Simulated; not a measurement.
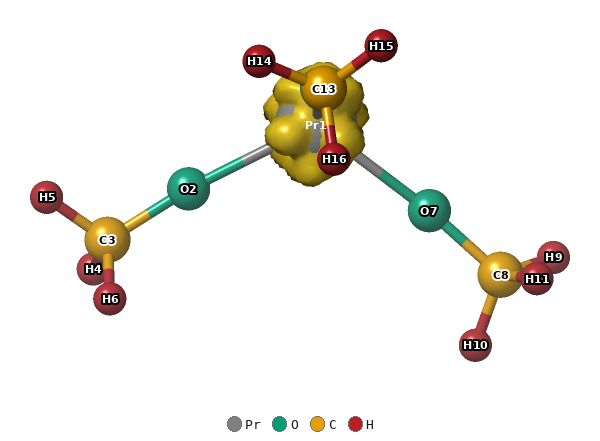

Figure. C3H9O3Pr (triplet). Isosurface of the spin density (α minus β) at +0.2 e/Å³ (yellow), seen at an oblique angle.

Geometry: r2SCAN-D4/def2-SVP.

Level of theory: UKS PBE0-D4/def2-TZVP.

```xyz
16

Pr    0.4618   -0.5861   -1.0660
O     2.1261   -0.0171    0.0796
C     3.0492    0.3919    1.0301
H     3.7774    1.1171    0.6119
H     3.6367   -0.4594    1.4319
H     2.5643    0.8864    1.8961
O    -0.6976    1.0459   -1.6942
C    -1.5750    2.1080   -1.8512
H    -1.7376    2.3516   -2.9215
H    -1.2000    3.0318   -1.3650
H    -2.5721    1.8930   -1.4150
O    -0.7500   -1.8370    0.0975
C    -1.5835   -2.3628    1.0737
H    -1.0552   -3.0942    1.7189
H    -2.4524   -2.8914    0.6309
H    -1.9921   -1.5778    1.7424
```

### Where is the unpaired spin?

The unpaired spin (2 electrons) lies mostly on Pr1 (about 2.0), in electrons by Hirshfeld's partition.

Timing: the PBE0-D4/def2-TZVP single point behind this (16 atoms in its input) needed 3.4 min on 4 threads of Intel Xeon at 2.7 GHz. Launch command: `dft run in.yaml --threads 4 --pin off --events-out ev --progress --plain --max-ram 6963MiB`. The host was shared with other jobs. The program was a development build.
